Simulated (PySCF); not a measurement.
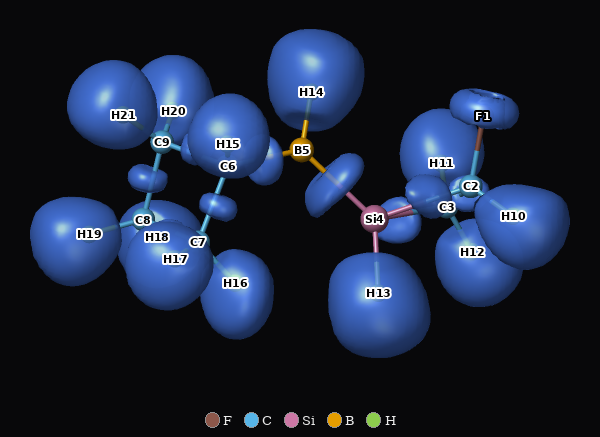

Figure 1: C6H12BFSi. Isosurface of the ELF at 0.85 (blue), seen at a tilt. Core shells and regions of very low density are left out.

Geometry: GFN2-xTB.

Method: PySCF 2.14.0, PBE0/pcSseg-1, SCF density, gas phase, non-relativistic.

```json
{"atom": "F", "x (Å)": "3.5229", "y (Å)": "1.7836", "z (Å)": "0.0337"}
{"atom": "C", "x (Å)": "3.3766", "y (Å)": "0.4727", "z (Å)": "0.4127"}
{"atom": "C", "x (Å)": "3.1010", "y (Å)": "-0.4975", "z (Å)": "-0.6885"}
{"atom": "Si", "x (Å)": "1.6007", "y (Å)": "-0.2789", "z (Å)": "0.4906"}
{"atom": "B", "x (Å)": "0.1470", "y (Å)": "0.8242", "z (Å)": "-0.0767"}
{"atom": "C", "x (Å)": "-1.3079", "y (Å)": "0.6733", "z (Å)": "0.5018"}
{"atom": "C", "x (Å)": "-1.7814", "y (Å)": "-0.6908", "z (Å)": "1.0520"}
{"atom": "C", "x (Å)": "-2.7168", "y (Å)": "-0.8392", "z (Å)": "-0.1551"}
{"atom": "C", "x (Å)": "-2.4684", "y (Å)": "0.6279", "z (Å)": "-0.5281"}
{"atom": "H", "x (Å)": "4.1409", "y (Å)": "0.2341", "z (Å)": "1.1421"}
{"atom": "H", "x (Å)": "3.0436", "y (Å)": "-0.0614", "z (Å)": "-1.6745"}
{"atom": "H", "x (Å)": "3.6797", "y (Å)": "-1.4082", "z (Å)": "-0.6733"}
{"atom": "H", "x (Å)": "1.6925", "y (Å)": "-1.3614", "z (Å)": "1.4795"}
{"atom": "H", "x (Å)": "0.3146", "y (Å)": "1.6703", "z (Å)": "-0.8745"}
{"atom": "H", "x (Å)": "-1.4482", "y (Å)": "1.4825", "z (Å)": "1.2285"}
{"atom": "H", "x (Å)": "-1.0149", "y (Å)": "-1.4576", "z (Å)": "1.1518"}
{"atom": "H", "x (Å)": "-2.3194", "y (Å)": "-0.6126", "z (Å)": "1.9954"}
{"atom": "H", "x (Å)": "-2.3327", "y (Å)": "-1.5337", "z (Å)": "-0.9002"}
{"atom": "H", "x (Å)": "-3.7482", "y (Å)": "-1.1026", "z (Å)": "0.0719"}
{"atom": "H", "x (Å)": "-2.1895", "y (Å)": "0.8120", "z (Å)": "-1.5638"}
{"atom": "H", "x (Å)": "-3.3009", "y (Å)": "1.2802", "z (Å)": "-0.2710"}
```

> Describe the localisation domains.

The surface consists of one region between bonded B–C atoms (shared pairs), one region between bonded B–Si atoms (shared pairs), five regions between bonded C–C atoms (shared pairs), two regions between bonded C–Si atoms (shared pairs), twelve regions around hydrogen nuclei and one region wrapped around F (its lone pairs, merged into a ring or cap).

Values along some short contacts:
C–F (1.37 Å): the ELF peaks at about 0.85 between the atoms (a shared but strongly polarised pair). C–C (1.49 Å): the ELF peaks at about 0.95 between the atoms; localised, covalent bonding.

The PBE0/pcSseg-1 NMR shielding run behind this (21 atoms in its input) needed 1.8 min of wall time on one thread of Arm Neoverse N1, with a peak memory of 1 GiB. The host was shared, so the time is rough.
